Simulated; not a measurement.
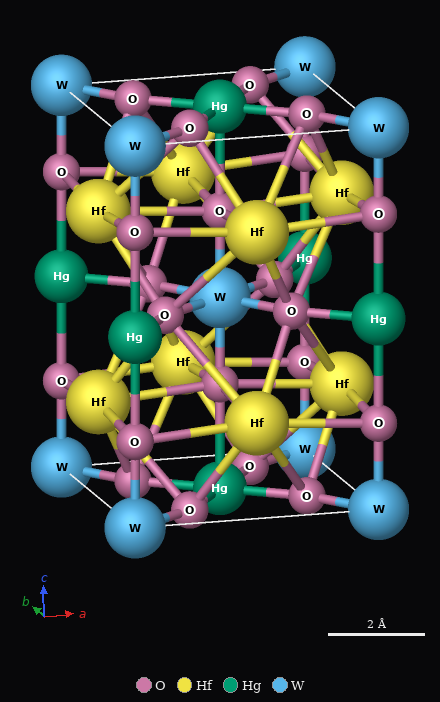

The structure (ball-and-stick view of the cell 2 times as large as that of the calculation, set on its symmetry axes, seen slightly off an axis).

Single-point calculation, with input and output: Hf$_{2}$HgWO$_{6}$

Hf$_{2}$HgWO$_{6}$ (10 atoms in the cell), computed with DFT, r2SCAN, plane waves, PAW, no spin polarisation.

The structure is a generated one, with these elements put on the sites of a known structure type; it need not be a known phase. Figures and captions count atoms from 1; the log counts them from 0 in places.

Input file
```yaml
crystal:
  lattice:
    - [0.0, 5.311719, 0.0]
    - [5.311719, 0.0, 0.0]
    - [2.655859, 2.655859, -4.117271]
  atoms:
    - { symbol: O, position: [0.2261, 0.2261, 0.5478] }
    - { symbol: O, position: [0.7739, 0.7739, 0.4522] }
    - { symbol: Hf, position: [0.75, 0.25, 0.5] }
    - { symbol: Hf, position: [0.25, 0.75, 0.5] }
    - { symbol: O, position: [0.2872, 0.207, 0.0] }
    - { symbol: O, position: [0.207, 0.7128, 0.0] }
    - { symbol: O, position: [0.7128, 0.793, 0.0] }
    - { symbol: O, position: [0.793, 0.2872, 0.0] }
    - { symbol: Hg, position: [0.5, 0.5, 0.0] }
    - { symbol: W, position: [0.0, 0.0, 0.0] }
  symmetry: { tolerance: 0.0003 }
kpoints:
  mp_grid: { grid: [5, 5, 5], shift: [0, 0, 0] }
magnetization:
  spin_polarized: false
scf:
  occupations: { method: tetrahedron }
hamiltonian:
  pseudopotentials: { kind: paw }
  xc: r2scan
basis:
  ecutwfc: 500
output:
  forces: true
  stress: true
  eigenvalues: true
  write_density: true
  write_potential: true
  elf: true
  volumetric_format: npy
```

Run on 1 thread of Intel Xeon (Sapphire Rapids), 64 GiB of memory available, shared host.

Command:
```bash
dft run input.yaml --threads 1 --pin off --max-ram 2560MiB --backend cpu --events-out ev --progress --plain --runs-dir out
```

The program's output
```
Warning: output.forces, output.stress, relax.cell or npt_langevin: where a Kohn–Sham band that disperses or a degenerate level is filled in part under the method tetrahedron, the forces or the stress that this run publishes need not agree with its energy (scf.occupations.method in the input reference, under Limitations); prefer a smearing scheme for the forces or the stress
band count auto-derived: 75 (N_el = 122.0; filled up to band 61; 74 by the electrons, moments and atoms)
Engine: dft, x86_64-unknown-linux-gnu
Pseudopotentials: kind: paw
Pseudopotential: O, paw, valence charge 6, recommended cutoff 500 eV (meta_gga), O.paw
Pseudopotential: Hf, paw, valence charge 26, recommended cutoff 500 eV (meta_gga), Hf.paw
Pseudopotential: Hg, paw, valence charge 20, recommended cutoff 500 eV (meta_gga), Hg.paw
Pseudopotential: W, paw, valence charge 14, recommended cutoff 500 eV (meta_gga), W.paw
Functional definition: r2SCAN
  parameter k0 = 0.174
  parameter k1 = 0.065
  parameter a1 = 4.9479
  exchange = r2scan_x(k0 = k0, k1 = k1, a1 = a1)
  correlation = r2scan_c
Crystal: 10 atoms, lattice volume = 116.166 Å³
Basis set: ecut = 500 eV, 2927 PW (Γ), exchange–correlation on 160×160×180 points (64 copies of the dense FFT grid, shifted against one another)
Bands: 75, of which v1, the nominal top of the filled ones, is band 61 counted from 1 (60 counted from 0)
Symmetry: 8 space group operations
Space group: I4/m (ITA 87), of the structure as read, at distance tolerance 1.5e-3 Å
k-points: 21 of 125
Non-local potential: O, projectors of the file, l = 0: 2, l = 1: 2, l = 2: 1
Non-local potential: Hf, projectors of the file, l = 0: 3, l = 1: 2, l = 2: 2, l = 3: 3
Non-local potential: Hg, projectors of the file, l = 0: 3, l = 1: 2, l = 2: 2, l = 3: 1
Non-local potential: W, projectors of the file, l = 0: 3, l = 1: 2, l = 2: 2, l = 3: 1
PAW form: soft (Blöchl's): semilocal exchange-correlation on the pseudo side does not see the compensation charge
PAW frozen core: O, regenerated for the run's functional (the file was generated under x = pbe(κ = 0.804, μ = 0.2195149727645171), c = pbe(β = 0.06672455060314922))
PAW frozen core: Hf, regenerated for the run's functional (the file was generated under x = pbe(κ = 0.804, μ = 0.2195149727645171), c = pbe(β = 0.06672455060314922))
PAW frozen core: Hg, regenerated for the run's functional (the file was generated under x = pbe(κ = 0.804, μ = 0.2195149727645171), c = pbe(β = 0.06672455060314922))
PAW frozen core: W, regenerated for the run's functional (the file was generated under x = pbe(κ = 0.804, μ = 0.2195149727645171), c = pbe(β = 0.06672455060314922))
PAW one-centre angular grid: O, 302 points (default); XC on 160 Gauss nodes
PAW one-centre angular grid: Hf, 974 points (default); XC on 160 Gauss nodes
PAW one-centre angular grid: Hg, 590 points (default); XC on 160 Gauss nodes
PAW one-centre angular grid: W, 590 points (default); XC on 160 Gauss nodes
Initial density: superposition of atomic densities (neutral atoms: chi_scale 0, normalization atom), corrected by the library's trained network
Initial wavefunctions: pseudopotential atomic-orbital guess
Functional: x = r2scan, c = r2scan; τ floored in thin density (d = 2e-4 eV/Å³)
SCF iter   1: F=—  HF=-59094.381459 eV  |F-HF|=—  |Δ(HF+E_count)|=         —  Δρ=1.92e-2  dr2=5.04e-1  dr2_τ=8.34e-1  ethr=1.77e-3  ⟨swp⟩=6.0  Hψ=5225  notcnv=0  defer=25
preconditioner: auto → Kerker (q_TF=auto, 2.751 Å⁻¹)  [metal: no gap  n_scr=34 (ndim 8)  ℏωp=34.8 eV  f_vac=0.000]
SCF iter   2: F=—  HF=-59094.569986 eV  |F-HF|=—  |Δ(HF+E_count)|=   1.89e-1  Δρ=1.09e-2  dr2=1.50e-1  dr2_τ=1.01e-2  ethr=4.13e-4  ⟨swp⟩=2.0  Hψ=2858  notcnv=0  defer=107
SCF iter   3: F=—  HF=-59094.565167 eV  |F-HF|=—  |Δ(HF+E_count)|=   4.82e-3  Δρ=4.91e-3  dr2=2.27e-2  dr2_τ=3.36e-3  ethr=1.23e-4  ⟨swp⟩=2.1  Hψ=2161  notcnv=0  defer=107
SCF iter   4: F=—  HF=-59094.565303 eV  |F-HF|=—  |Δ(HF+E_count)|=   1.36e-4  Δρ=2.03e-3  dr2=6.77e-3  dr2_τ=5.96e-4  ethr=1.86e-5  ⟨swp⟩=2.1  Hψ=2689  notcnv=0  defer=103
SCF iter   5: F=—  HF=-59094.564605 eV  |F-HF|=—  |Δ(HF+E_count)|=   6.98e-4  Δρ=1.14e-3  dr2=2.74e-3  dr2_τ=3.05e-4  ethr=5.55e-6  ⟨swp⟩=2.1  Hψ=2804  notcnv=0  defer=98
SCF iter   6: F=—  HF=-59094.564580 eV  |F-HF|=—  |Δ(HF+E_count)|=   2.43e-5  Δρ=5.27e-4  dr2=4.64e-4  dr2_τ=4.62e-5  ethr=2.24e-6  ⟨swp⟩=2.0  Hψ=2589  notcnv=0  defer=98
SCF iter   7: F=—  HF=-59094.564575 eV  |F-HF|=—  |Δ(HF+E_count)|=   5.26e-6  Δρ=2.36e-4  dr2=7.77e-5  dr2_τ=6.54e-6  ethr=3.80e-7  ⟨swp⟩=2.0  Hψ=2379  notcnv=0  defer=98
SCF iter   8: F=—  HF=-59094.564805 eV  |F-HF|=—  |Δ(HF+E_count)|=   2.30e-4  Δρ=1.09e-4  dr2=1.51e-5  dr2_τ=2.01e-6  ethr=6.37e-8  ⟨swp⟩=2.3  Hψ=2756  notcnv=0  defer=96
SCF iter   9: F=—  HF=-59094.564826 eV  |F-HF|=—  |Δ(HF+E_count)|=   2.06e-5  Δρ=4.13e-5  dr2=1.33e-6  dr2_τ=2.03e-7  ethr=1.23e-8  ⟨swp⟩=2.0  Hψ=2668  notcnv=0  defer=96
SCF iter  10: F=—  HF=-59094.564833 eV  |F-HF|=—  |Δ(HF+E_count)|=   7.02e-6  Δρ=1.06e-5  dr2=8.90e-8  dr2_τ=1.07e-8  ethr=8.20e-11  ⟨swp⟩=10.8  Hψ=13150  notcnv=0
SCF iter  11: F=-59094.564834 eV  HF=-59094.564834 eV  |F-HF|=3.13e-9  |Δ(HF+E_count)|=   1.55e-6  Δρ=3.26e-6  dr2=9.92e-9  dr2_τ=1.70e-9  ethr=7.30e-11  ⟨swp⟩=8.8  Hψ=9994  notcnv=0
SCF 1 converged in 11 iterations: F = -59094.564834 eV  dr2 = 9.92e-9
  greatest PAW one-centre occupation: 1.003 electrons in one spin orbital (limit 2), on the Hg atom at site 8 (counted from 0), in its partial waves of l = 1
```

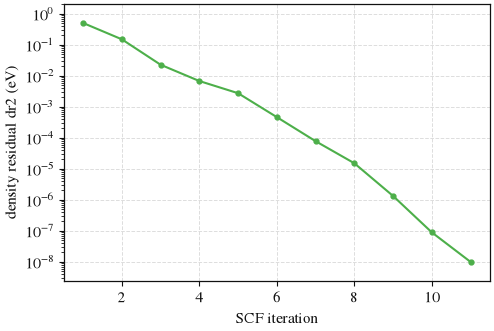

Convergence of the self-consistent field: density residual dr2 against the SCF iteration. The residual falls at every step.

```
SCF converged after 11 iterations
Stability not checked: this state was not tested for a lower state beside it, because cold or Methfessel-Paxton smearing, or corrected tetrahedra, fill the levels in a way that the test cannot read (fill_not_monotonic; see scf.lower_state_search)
Free energy (F): -59094.564834 eV
Harris-Foulkes:  -59094.564834 eV  (|F-HF|=3.13e-9)
Internal energy: -59094.560173 eV  (E = F + TS)
E sigma→0 (E₀):  -59094.564834 eV
Entropy (-TS):   -0.004661 eV (-0.466 meV/atom)
Fermi energy:    19.074788 eV
--- Per-component energies (eV) ---
  E_band       = -425.285826
  E_kinetic    = 2984.003936
  E_local      = -14973.084843  (includes V_loc(G=0)·N_el)
  E_nonlocal   = -2134.807330
  E_hartree    = 6660.198791
  E_xc         = -1464.940073
  E_vxc        = -1769.697479  (∫ρ·V_xc dr)
  E_paw        = -33423.378431  (= ΣΔE_a)
  E_vpaw       = 2046.115834  (= ΣTr[D̂ρ^β])
  E_aug_tail   = 0.006497  (compensation charges beyond the density's cutoff)
  E_vtau       = 101.784582  (kinetic-family band-sum trace: ∫τ·v_τ [+ j·A + Jᵃ·Aᵃ] dr)
  E_ewald      = -16742.273243
  E_core_change = -0.285478  (= ΣΔE_core)
  E_smearing   = -0.004661  (= −TS)
  E_closure    = 0.000000  (closes the sum)
  Σ components = -59094.564834   (vs F -59094.564834, Δ=0.00e0)
--- Forces (eV/Å), atoms counted from 1 ---
  atom   1  O      0.00000007     0.00000007     1.09473816
  atom   2  O     -0.00000007    -0.00000007    -1.09473816
  atom   3  Hf    -0.00000000     0.00000000    -0.00000000
  atom   4  Hf     0.00000000    -0.00000000     0.00000000
  atom   5  O     -4.96416456    -0.44279789     0.00000033
  atom   6  O      0.44279789    -4.96416456     0.00000027
  atom   7  O      4.96416456     0.44279789    -0.00000033
  atom   8  O     -0.44279789     4.96416456    -0.00000027
  atom   9  Hg    -0.00000000     0.00000000     0.00000000
  atom  10  W      0.00000000    -0.00000000     0.00000000
  max |Σ_I F_I| component: 1.67e-16 eV/Å
--- Stress (GPa, compression-positive) ---
       38.651208      -0.000001      -0.000001
        0.000001      38.651208      -0.000001
       -0.000001      -0.000001      26.453715
  P = ⅓ Tr σ = 34.5854 GPa (345.854 kbar)
--- Band table (eV; the first three rows and the last of 21) ---
  k-point 0: bands = ["-98.5692", "-59.1508", "-47.5778", "-47.5738", "-46.6689", "-46.6689", "-46.5602", "-23.1314", "-23.1314", "-22.9794", "-15.7265", "-15.7057", "-15.4505", "-15.4505", "-15.3864", "-15.3864", "-4.8308", "-3.8367", "-3.3346", "-2.8799", "-2.8799", "-2.3018", "3.9359", "3.9369", "3.9369", "3.9376", "3.9382", "3.9382", "3.9442", "3.9554", "3.9818", "3.9934", "4.0588", "4.0588", "4.0594", "4.0594", "7.1126", "7.5283", "8.0398", "8.7884", "8.7884", "8.9291", "11.0159", "11.2039", "11.2039", "11.7527", "11.7527", "12.3147", "12.7469", "13.2791", "13.2791", "13.3749", "13.6908", "13.6908", "13.9789", "14.4527", "14.4527", "14.6846", "16.2109", "17.4153", "17.9098", "19.0350", "19.0350", "19.0904", "19.0904", "19.2201", "19.6160", "19.7009", "20.0418", "20.8508", "20.9956", "21.0917", "21.0917", "21.3220", "25.0887"]
  k-point 1: bands = ["-98.5692", "-59.1508", "-47.5777", "-47.5740", "-46.6689", "-46.6689", "-46.5602", "-23.1316", "-23.1316", "-22.9793", "-15.7216", "-15.7149", "-15.4519", "-15.4519", "-15.3855", "-15.3855", "-4.7269", "-3.8442", "-3.3302", "-2.8686", "-2.8686", "-2.4032", "3.9344", "3.9371", "3.9371", "3.9392", "3.9405", "3.9405", "3.9470", "3.9546", "3.9861", "3.9934", "4.0586", "4.0586", "4.0596", "4.0596", "7.1122", "7.5132", "7.8946", "8.9632", "8.9632", "9.8444", "10.2887", "11.0937", "11.0937", "11.4595", "11.4595", "12.0667", "12.2253", "12.5706", "13.2802", "13.2802", "13.6013", "13.6013", "13.6878", "14.3662", "14.3662", "16.0814", "16.2494", "17.7979", "18.4170", "19.2148", "19.2148", "19.4068", "19.6911", "19.8191", "19.8191", "19.8412", "20.2947", "20.9356", "21.1126", "21.1126", "21.1213", "21.7540", "24.4759"]
  k-point 2: bands = ["-98.5692", "-59.1508", "-47.5775", "-47.5742", "-46.6689", "-46.6689", "-46.5602", "-23.1319", "-23.1319", "-22.9792", "-15.7470", "-15.6962", "-15.4542", "-15.4542", "-15.3841", "-15.3841", "-4.5645", "-3.8566", "-3.4041", "-2.8503", "-2.8503", "-2.4282", "3.9321", "3.9399", "3.9399", "3.9418", "3.9420", "3.9420", "3.9510", "3.9532", "3.9931", "3.9933", "4.0583", "4.0583", "4.0599", "4.0599", "7.1102", "7.4872", "7.6767", "9.0280", "9.2974", "9.2974", "10.9086", "10.9254", "10.9254", "11.1697", "11.1697", "12.1435", "12.2502", "12.3370", "12.7087", "12.7087", "13.5472", "13.5472", "13.8209", "14.5000", "14.5000", "15.5061", "16.2893", "18.5500", "18.8050", "19.3324", "20.0677", "20.0677", "20.0765", "20.1335", "20.7652", "20.7652", "20.7790", "20.9916", "20.9916", "21.2901", "21.6021", "22.9828", "23.0744"]
  k-point 20: bands = ["-98.5692", "-59.1508", "-47.5763", "-47.5754", "-46.6689", "-46.6689", "-46.5602", "-23.1325", "-23.1318", "-22.9800", "-15.7326", "-15.7009", "-15.4678", "-15.4613", "-15.3829", "-15.3805", "-4.2587", "-4.0899", "-3.2933", "-3.1018", "-2.9190", "-2.2499", "3.9354", "3.9379", "3.9383", "3.9412", "3.9426", "3.9443", "3.9518", "3.9528", "3.9866", "3.9941", "4.0576", "4.0584", "4.0665", "4.0669", "7.1841", "7.5642", "8.2248", "8.8413", "9.1142", "9.6047", "10.3615", "10.6874", "11.1927", "11.2062", "11.5125", "11.6758", "11.7235", "11.7686", "12.5110", "12.5621", "13.2961", "13.7639", "14.1956", "14.4119", "14.4720", "14.8190", "17.5978", "18.5704", "19.1808", "19.5338", "19.6310", "19.9129", "20.0285", "20.2587", "20.6632", "20.8425", "21.0346", "21.0424", "21.4475", "21.5767", "21.6853", "23.1573", "23.3406"]
```

File rho_z.tsv
```
# z_ang	rho[e/angstrom^3]
# format = dft-planar-average/11
# lattice	-0.000000000	5.311719000	-0.000000323
# lattice	5.311719000	-0.000000000	-0.000000323
# lattice	2.655859250	2.655859250	-4.117271323
# sites	10
# site	8	2.655859363	2.655859363	-2.255441376
# site	8	5.311718887	5.311718887	-1.861830591
# site	72	2.655859375	5.311718875	-2.058635984
# site	72	5.311718875	2.655859375	-2.058635984
# site	8	1.099525833	1.525525697	-0.000000159
# site	8	3.786193303	1.099525833	-0.000000297
# site	8	4.212193167	3.786193303	-0.000000486
# site	8	1.525525697	4.212193167	-0.000000348
# site	80	2.655859500	2.655859500	-0.000000323
# site	74	0.000000000	0.000000000	-0.000000000
0.000000	1.978184e0
0.123846	1.930515e0
0.247692	1.792697e0
0.371538	1.581381e0
0.495384	1.324402e0
0.619230	1.055888e0
0.743076	8.079326e-1
0.866922	6.016686e-1
0.990768	4.443410e-1
1.114614	3.346448e-1
1.238460	2.677855e-1
1.362306	2.370634e-1
1.486152	2.378180e-1
1.609998	2.721511e-1
1.733844	3.488435e-1
1.857690	4.798317e-1
1.981536	6.751525e-1
2.105382	9.366007e-1
2.229228	1.252861e0
2.353074	1.597315e0
2.476920	1.928075e0
2.600766	2.192823e0
2.724612	2.341063e0
2.848458	2.341063e0
2.972304	2.192823e0
3.096150	1.928075e0
3.219996	1.597315e0
3.343841	1.252861e0
3.467687	9.366007e-1
3.591533	6.751525e-1
3.715379	4.798317e-1
3.839225	3.488435e-1
3.963071	2.721511e-1
4.086917	2.378180e-1
4.210763	2.370634e-1
4.334609	2.677855e-1
4.458455	3.346448e-1
4.582301	4.443410e-1
4.706147	6.016686e-1
4.829993	8.079326e-1
4.953839	1.055888e0
5.077685	1.324402e0
5.201531	1.581381e0
5.325377	1.792697e0
5.449223	1.930515e0
```

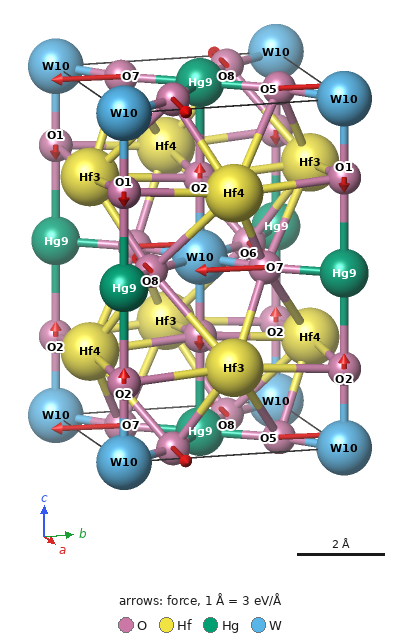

Forces on the atoms as red arrows (ball-and-stick view of the cell 2 times as large as that of the calculation, set on its symmetry axes, seen slightly off an axis; atoms are numbered from 1 in the order of the input). The largest act on O5, O6, O7, O8 (4.98 eV/Å). The geometry is not a stationary point of this energy.

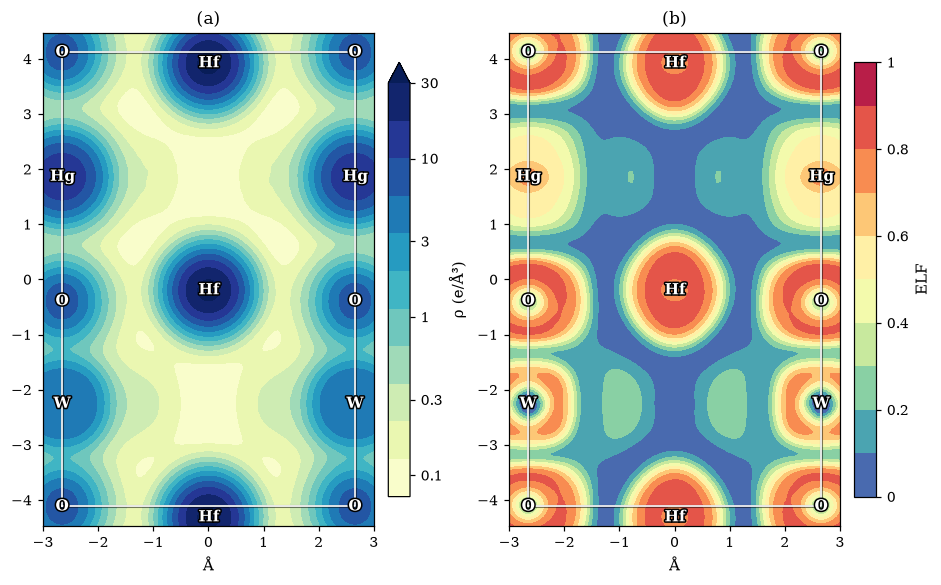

(a) valence pseudo-density; (b) electron localisation function on the (100) plane of the conventional cell. The section cuts through O, Hf, Hg and W sites. W–O (1.86 Å): the density is about 1.2 e/Å³ at the midpoint; the ELF peaks at about 0.80 in the valence shell of O, 0.5 Å from its nucleus, and drops to about 0.20 between the two atoms; no shared pair; the contact is polar. Hf–O (2.66 Å): the density is about 0.19 e/Å³ at the midpoint; the ELF is about 0.05 at the midpoint (a polar contact without a shared pair, in a metal). Away from the nuclei the density in this plane falls to 0.07 e/Å³ at its lowest. The strong features right at Hf, Hg and W lie inside the PAW spheres (semicore, d or f shells) and say nothing about bonding. Core electrons are frozen (PAW), so the fields are smoothed inside the atomic spheres.

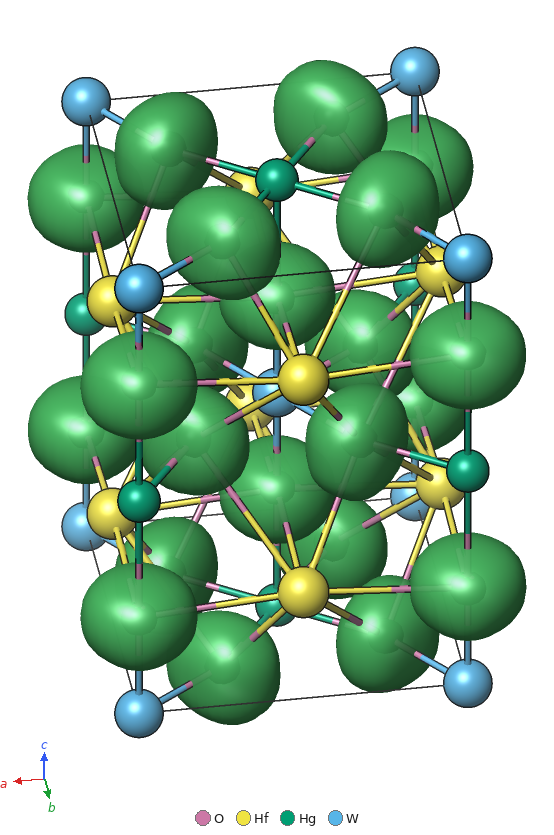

Isosurface of the ELF at 0.6 (green), seen at an oblique angle. Only the valence region is drawn (cores and ρ < 0.01 e/Å³ removed). Sticks mark near contacts. The outline is the cell set on symmetry axes. Profiles from the grid: W–O (1.86 Å): the ELF peaks at about 0.80 in the valence shell of O, 0.5 Å from its nucleus, and drops to about 0.20 between the two atoms; no shared pair; the contact is polar. Hg–O (1.92 Å): the ELF peaks at about 0.80 in the valence shell of O, 0.5 Å from its nucleus, and drops to about 0.20 between the two atoms (a polar contact without a shared pair, in a metal).

Key numbers

```json
{"quantity": "outcome", "value": "converged"}
{"quantity": "space group (tolerance 0.01 Å)", "value": "I4/m (87)"}
{"quantity": "electrons treated", "value": "122"}
{"quantity": "free energy", "value": "−59094.5648 eV"}
{"quantity": "Fermi energy", "value": "19.075 eV"}
{"quantity": "pressure", "value": "34.59 GPa"}
{"quantity": "largest force (length of the vector)", "value": "4.984 eV/Å"}
{"quantity": "wall time", "value": "22 s"}
{"quantity": "peak memory", "value": "0.88 GiB"}
```

Remarks

Settings chosen away from the usual ones: scf.occupations.method set to tetrahedron (from fermi_dirac). Warnings of the run: forces and stress from tetrahedron occupations may miss the slope of the energy. Spin–orbit coupling is left out, which matters for Hf, Hg and W. The cell is under a pressure of 35 GPa at this level, so it is not at its equilibrium volume.
